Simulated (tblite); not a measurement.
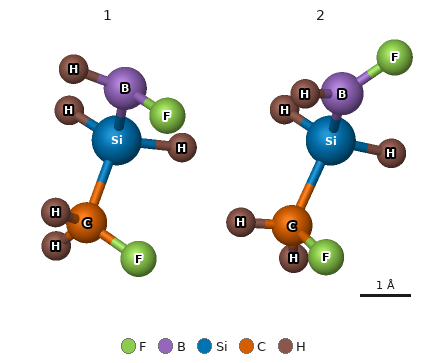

Two geometries of CH$_{5}$BF$_{2}$Si, drawn at one scale. One is the start of a relaxation, the other its converged end. A ball-and-stick model, seen from a free direction.

These are results of tblite 0.8.0, GFN2-xTB geometry optimisation, gas phase, not measurements. 

### Which geometry has the lower energy?

Structure 2 is the relaxed one. The largest move after the best rigid fit is that of an F atom, 1.36 Å. By element the largest moves are F 1.36 Å, H 0.95 Å, B 0.27 Å, C 0.21 Å, Si 0.13 Å. Near-neighbour distances that change, for instance: B–F 1.455 → 1.314 Å, C–Si 1.879 → 1.929 Å, C–H 1.135 → 1.093 Å, B–Si 1.939 → 1.980 Å. Among the angles between lasting bonds that change: Si–B–H 113.3° → 126.6°, F–C–H 115.6° → 106.2°, C–Si–H 110.8° → 103.3°. Among other motions, groups turn about C–Si by about 40°. After 109 geometry steps the energy has fallen by 0.925 eV.

Time and hardware: the GFN2-xTB geometry optimisation behind this (10 atoms in its input) took 0.47 s of wall time on one thread of Arm Neoverse V1, with a peak memory of 0.18 GiB. The host was shared with other jobs, which can slow a run.
